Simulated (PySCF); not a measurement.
Consider C6H12Al2N2S2 ((Me2Al-mu-NCS)2).

```yaml
atoms:
  - { symbol: Al, position_ang: [0.1273, 1.2381, -0.7832] }
  - { symbol: C, position_ang: [-0.5903, 1.2178, -2.5964] }
  - { symbol: C, position_ang: [0.9995, 2.7372, 0.1093] }
  - { symbol: N, position_ang: [-1.1893, 0.4138, 0.4651] }
  - { symbol: C, position_ang: [-2.2503, 0.8112, 0.9050] }
  - { symbol: S, position_ang: [-3.6159, 1.3223, 1.4683] }
  - { symbol: Al, position_ang: [-0.1413, -1.2517, 0.7776] }
  - { symbol: C, position_ang: [0.5801, -1.2268, 2.5894] }
  - { symbol: C, position_ang: [-1.0261, -2.7395, -0.1209] }
  - { symbol: N, position_ang: [1.1769, -0.4245, -0.4688] }
  - { symbol: C, position_ang: [2.2527, -0.8018, -0.8900] }
  - { symbol: S, position_ang: [3.6363, -1.2876, -1.4313] }
  - { symbol: H, position_ang: [-1.3791, 1.9790, -2.7209] }
  - { symbol: H, position_ang: [0.1914, 1.4410, -3.3418] }
  - { symbol: H, position_ang: [-1.0295, 0.2420, -2.8592] }
  - { symbol: H, position_ang: [1.8996, 3.0644, -0.4378] }
  - { symbol: H, position_ang: [0.3285, 3.6100, 0.1768] }
  - { symbol: H, position_ang: [1.3112, 2.4801, 1.1346] }
  - { symbol: H, position_ang: [1.3757, -1.9799, 2.7185] }
  - { symbol: H, position_ang: [1.0119, -0.2453, 2.8437] }
  - { symbol: H, position_ang: [-0.1989, -1.4493, 3.3379] }
  - { symbol: H, position_ang: [-1.9290, -3.0618, 0.4242] }
  - { symbol: H, position_ang: [-1.3356, -2.4708, -1.1439] }
  - { symbol: H, position_ang: [-0.3636, -3.6182, -0.1960] }
```

Geometry: PBE0-D3(BJ)/def2-SVP.

These are results of PBE0/pcSseg-1 Al:pcSseg-2, SCF density, gas phase, non-relativistic (PySCF 2.14.0), not measurements.

What will maps of the electron density and electron localisation function show?

Answer. C–N (1.22 Å): ρ is about 3 e/Å³ halfway; the ELF peaks at about 0.90 between the atoms; a multiple bond.
C–S (1.56 Å): ρ at the midpoint is about 1.7 e/Å³; the ELF peaks at about 0.90 between the atoms: localised, covalent bonding.
Al–N (1.99 Å): the density is about 0.52 e/Å³ at the midpoint; the ELF peaks at about 0.90 in the valence shell of N, 0.7 Å from its nucleus, and is about 0.70 at the midpoint.

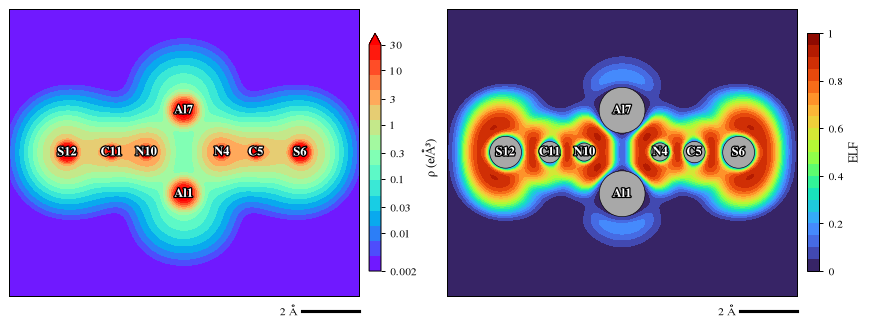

Computed electron density and electron localisation function on the plane of atoms N4, Al1 and N10, in this order. Grey discs cover the atomic cores in the ELF map. 

Time and hardware: the PBE0/pcSseg-1 Al:pcSseg-2 NMR shielding run behind this (24 atoms in its input) took 61 s (wall time) on 2 threads of Intel Xeon 6975P-C, with a peak memory of 2.5 GiB. The host was shared with other jobs, which can slow a run.
